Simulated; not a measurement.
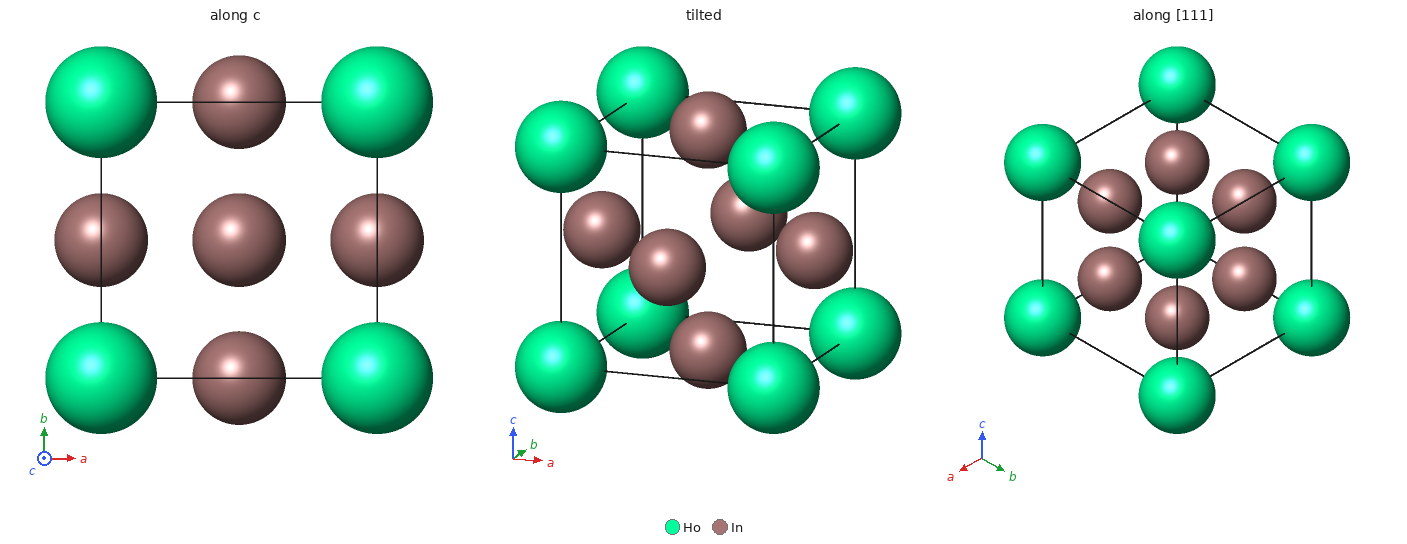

The figure gives a spheres-only picture of the atoms, viewed along the c axis, slightly off an axis and along [111]. The box is the conventional unit cell; atoms on or close to its faces, edges and corners are drawn wherever they repeat.

Edges and angles: a = 4.57 Å, b = 4.57 Å, c = 4.57 Å, α = 90.00°, β = 90.00°, γ = 90.00°.

What is the formula unit?

Answer. HoIn3. The cell holds 1 Ho, 3 In, counting shared atoms by their share.

Which space group does it belong to?

Answer. Pm-3m (No. 221), with Ho on 1a and In on 3c.

What is the name of this structure type?

Answer. Cu₃Au (L1₂) type.

Its origin is a structure type known for this compound. Earlier steps of the study, as a rule a relaxation of our own, may have changed the cell and positions, so they can lie some per cent off the listed ones. A calculation with the program used it as input.

The run behind this (4 atoms in its input, 2 SCF iterations) took 68 s on 4 threads of AMD EPYC 7R43 (Zen 3), with a peak memory of 0.88 GiB. The host was shared, so the time is rough. The program was a development build.
